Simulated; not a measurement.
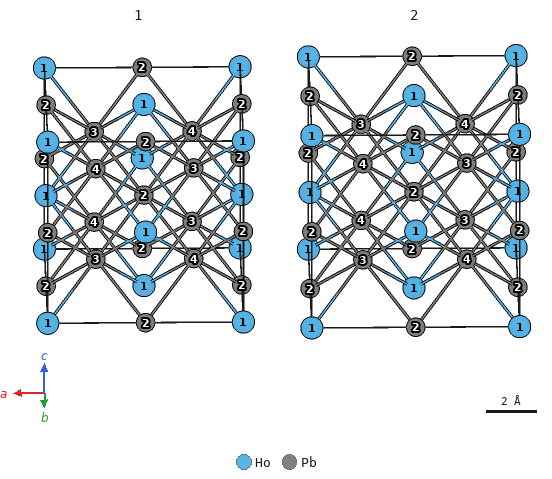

Two geometries of a crystal of HoPb3 (a generated structure, set up in Fm-3m) (coarse preliminary run), drawn at one scale. One is the start of a relaxation, the other its converged end. Style: ball-and-stick. Shown: the conventional cell (4 times the calculation's cell), from a free direction. Lengths and directions refer to the drawn axes.

Level of theory: DFT PBE, scalar-relativistic, plane waves, PAW; 4f electrons in the core of a trivalent norm-conserving potential. Settings: plane-wave cutoff 690 eV; k-point mesh 4 × 4 × 4; occupations gaussian; smearing width 0.1 eV; no spin polarisation; cell and atoms relaxed; force threshold 0.04 eV/Å; at most 70 steps.

Q: Which of the two is the end point?

A: Structure 1 is the relaxed one. No atom moves by more than 0.005 Å relative to the cell. The drawn cell changes as follows: a = b = c 8.380 → 7.892 Å (−5.8 %); the volume changes by −16.5 %. Near-neighbour distances that change, for instance: Pb2–Pb3 3.629 → 3.417 Å, Ho1–Pb3 3.629 → 3.417 Å. The space group stays Fm-3m (No. 225). After 3 accepted moves (4 points after the start) the energy has fallen by 122 meV per atom. All forces vanish by symmetry, so only the cell relaxes. Pressure: −5.48 GPa at the start and −0.02 GPa at the end. At 1 point the geometry stayed and the basis and grid were re-selected for the new cell (energy shift of less than 0.05 meV per atom at most each time).

Time and hardware: the PBE cell relaxation behind this (4 atoms in its input) took 27 s of wall time on one thread of Arm Neoverse V1, with a peak memory of 0.48 GiB. Launch command: `dft run input.yaml --threads 1 --pin off --max-ram 2560MiB --backend cpu --events-out ev --progress --plain --runs-dir out`. The host was shared, and the program was a development build.
